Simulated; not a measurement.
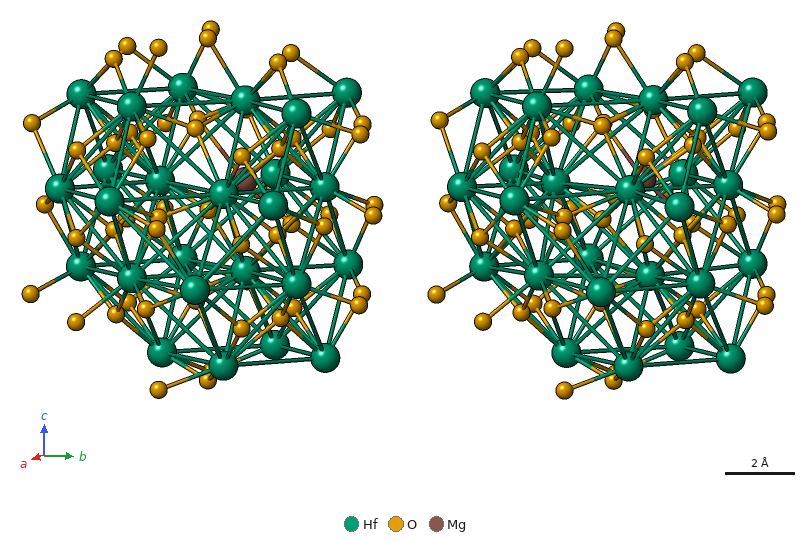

Two geometries of a defect cell of composition Hf32O64Mg, drawn at one scale. One is the start of a relaxation, the other its converged end. A ball-and-stick model of the atoms within 5.8 Å of the atom that moves most (axes of the cell of the calculation (origin shifted)), seen slightly off an axis.

Method: DFT, PBEsol, PAW, plane waves. (plane-wave cutoff 420 eV; k-point mesh 1 × 1 × 1; mesh shifted by (0.25, 0.25, 0.25); no spin polarisation; atoms relaxed in a fixed cell; force threshold 0.03 eV/Å; at most 80 steps)

**Which of the two is the end point?**

The right one is the relaxed one. Over 9 geometry steps the energy falls by 6.416 eV per cell of the calculation. The largest force component goes from 17 to 0.011 eV/Å. The largest move is that of an O atom, 0.43 Å roughly along [1 −3 −3]. Largest moves by element: O 0.43 Å, Mg 0.34 Å, Hf 0.30 Å. The cell stays as it was. Near-neighbour distances that change, for instance: Hf–Mg 1.937 → 2.566 Å, Hf–Mg 3.357 → 2.896 Å, Hf–Hf 3.679 → 4.057 Å, Hf–Hf 3.723 → 3.978 Å. Bond angles that change, for instance: Hf–O–Mg 114.4° → 86.7°, O–Mg–O 139.0° → 161.4°, O–Mg–O 127.1° → 109.0°.

Cost: the PBEsol relaxation behind this (97 atoms in its input) took 15 s of wall time on one NVIDIA GB200 GPU, with 8 threads of Arm Neoverse V2. The command was `dft run in.yaml --threads 8 --pin off --max-ram 118750MiB --runs-dir r --events-out ev --progress --plain --backend cuda --devices 0, --max-vram 170GiB`. The host was shared, so the time is rough. The program was a development build.
